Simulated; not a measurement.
# Phonon sideband, S = 3.6

A model of a colour centre with displaced harmonic modes; the modes are chosen for illustration and stand for no material. The left panel shows three vibrations and how strongly an electronic transition excites each, the right one the spectrum that follows, at 0 K, 200 K and 400 K. The transition without any vibration lies at 1.356 eV (dashed).

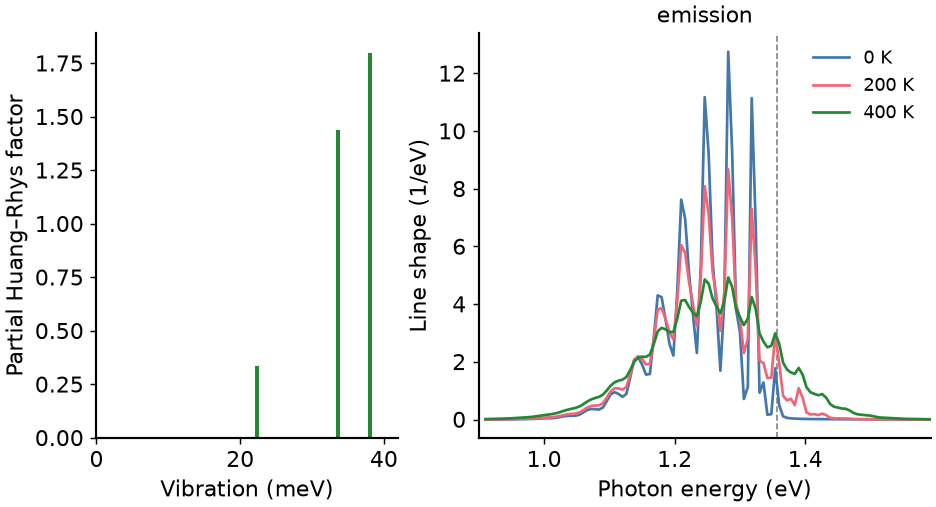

The Huang–Rhys factors add up to 3.58, the mean number of quanta that the transition leaves behind at low temperature. The mode at 38.1 meV carries the largest part of the relaxation energy, which is 0.12 eV in all. At absolute zero the zero-phonon line has a share exp(−3.58) = 0.028 of the line shape, before the factor of the photon energy that emission and absorption add; the rest makes the sideband.

Values given without a source come from calculations.

The run (sum-sidebands (post-processing)) took 0.67 s on 1 thread of Arm Neoverse N1, shared host.
